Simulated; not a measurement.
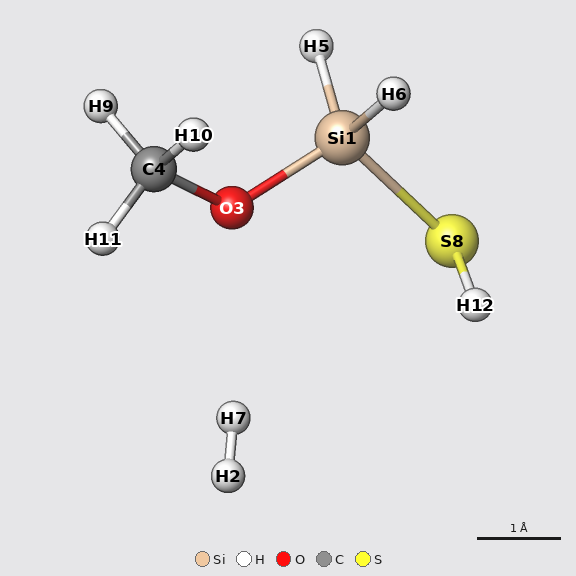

The geometry was computed by an optimisation with PBE0-D4/def2-TZVP.

List the bonds and their lengths.

```
  bond  length (Å)
Si1–O3       1.640
Si1–H5       1.485
Si1–H6       1.488
Si1–S8       2.119
 H2–H7       0.748
 O3–C4       1.411
 C4–H9       1.095
C4–H10       1.096
C4–H11       1.091
S8–H12       1.344
```

Time and hardware: the PBE0-D4/def2-TZVP run behind this (12 atoms in its input) needed 2.4 min on 4 threads (processor not recorded). The program was a development build.
